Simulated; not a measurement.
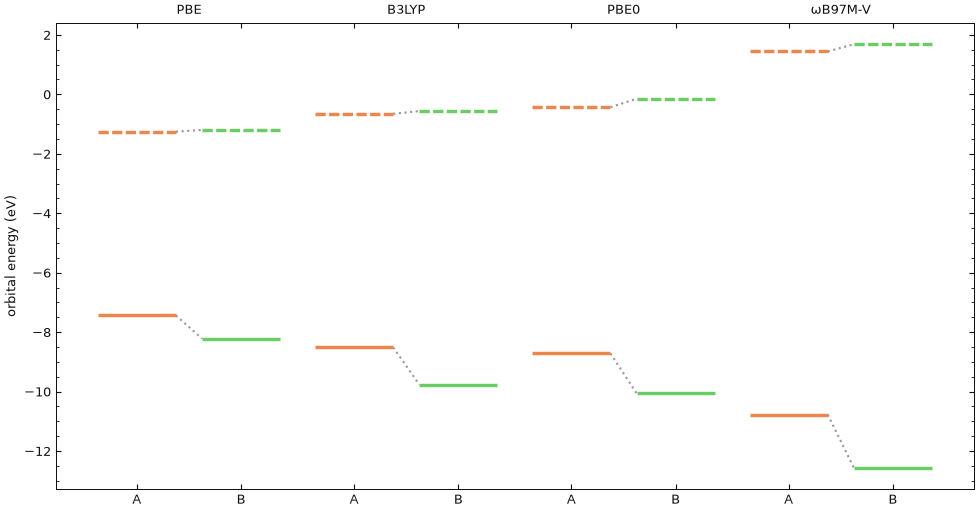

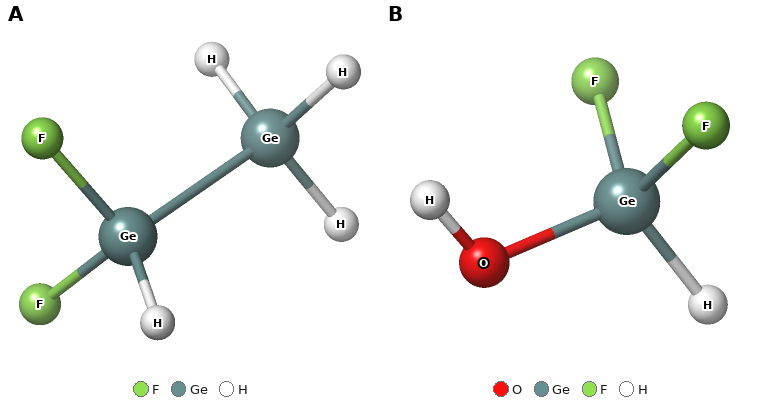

One change: A, Ge₂H₄F₂ (SMILES [F][GeH]([F])[GeH3]), becomes B, GeH₂OF₂ (SMILES [OH][GeH]([F])[F]). GeH₃ on Ge is replaced by OH. HOMO (solid) and LUMO (dashed) computed in def2-TZVPP at PBE0-D4/def2-TZVP geometries, both minima by their frequencies, gas phase. Empty levels above zero depend strongly on the basis.

What does the change do to HOMO and LUMO?

PBE: the HOMO falls by 0.78 eV, the LUMO rises by 0.05 eV, and the separation goes from 6.18 to 7.02 eV. B3LYP: the HOMO falls by 1.25 eV, the LUMO rises by 0.09 eV, and the separation goes from 7.86 to 9.20 eV. PBE0: the HOMO falls by 1.34 eV, the LUMO rises by 0.28 eV, and the separation goes from 8.28 to 9.91 eV. ωB97M-V: the HOMO falls by 1.79 eV, the LUMO rises by 0.24 eV, and the separation goes from 12.22 to 14.25 eV.

Do the functionals agree on the effect?

They agree on the direction for both levels; the HOMO shift lies between −1.79 and −0.78 eV and the LUMO shift between 0.05 and 0.28 eV, while the separations themselves differ by up to 7.2 eV between functionals.
